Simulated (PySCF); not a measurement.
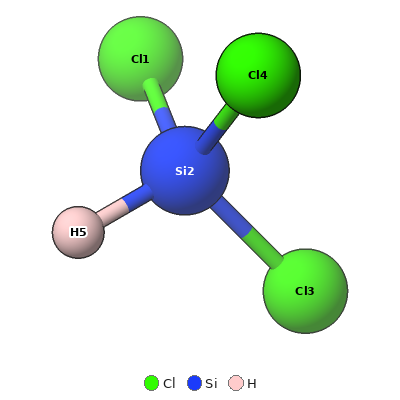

Geometry used (SiHCl₃ (trichlorosilane), SMILES Cl[SiH](Cl)Cl).

Kohn-Sham orbital energies near the frontier, CAM-B3LYP/def2-SVPD (IEF-PCM acetonitrile) with PySCF, at a PBE0-D3(BJ)/def2-SVP geometry (no frequency check); empty levels in grey, levels within 0.03 eV side by side.

> Where do the frontier orbitals lie?

HOMO at −10.77 eV, LUMO at 0.59 eV, 11.36 eV apart.

> How far below the HOMO does the next level lie?

0.18 eV.

> List the levels with the atoms that carry most of them (a dash for levels above zero or within 0.03 eV of another, where shares mean little).

```
orbital  energy (eV)          Löwdin shares
   LUMO         0.59                      –
   HOMO       −10.77  Cl4/Cl3/Cl1 34 % each
 HOMO−1       −10.95  Cl1/Cl4/Cl3 22 % each
```

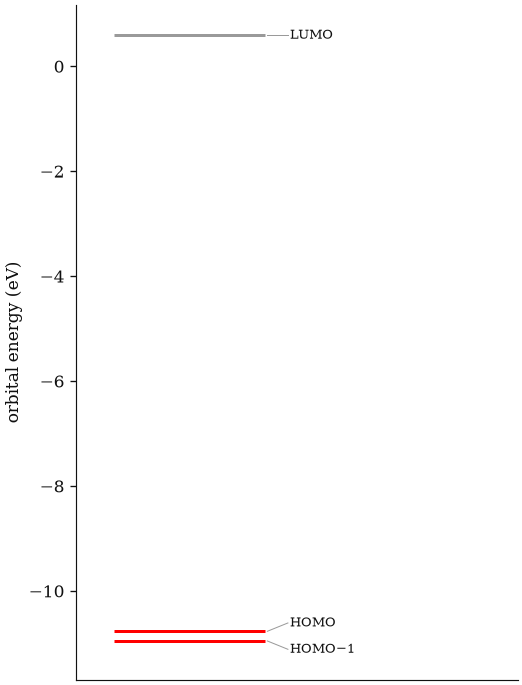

Caveats: empty levels above zero depend strongly on the basis.

Timing: the TDDFT CAM-B3LYP/def2-SVPD run behind this (5 atoms in its input) took 19 s (wall time) on one thread (processor not recorded).
